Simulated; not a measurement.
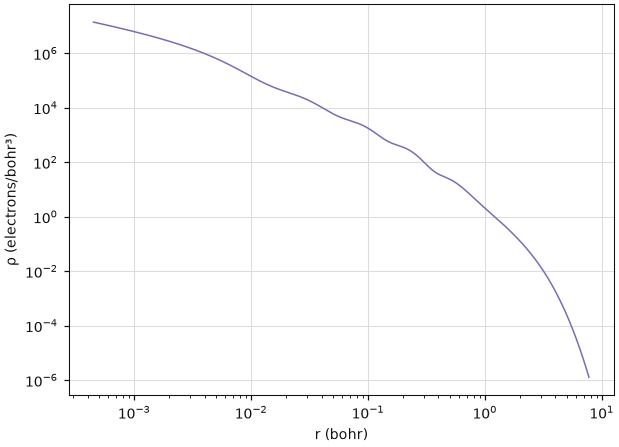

A free Cn atom in the configuration [Rn] 5f14 6d10 7s2. Level of theory: Dirac Kohn-Sham, LDA (Slater exchange, Perdew-Wang correlation), spin-unpolarised, spherical densities, point nucleus. Computed with the in-house radial solver.

The plot shows the electron density ρ(r) on a logarithmic scale.

> Describe it and give its main numbers.

The density falls from 1.4×10⁷ electrons/bohr³ at the inner end (r = 0.00045 bohr) to 0.001 at r = 4.30 bohr, a common measure of the size of an atom or ion. The steps in the slope mark the shells; the radial density has its minima at 0.013, 0.054, 0.15 and 0.41 bohr.

The run behind this needed 0.34 s of wall time on one thread (processor not recorded).
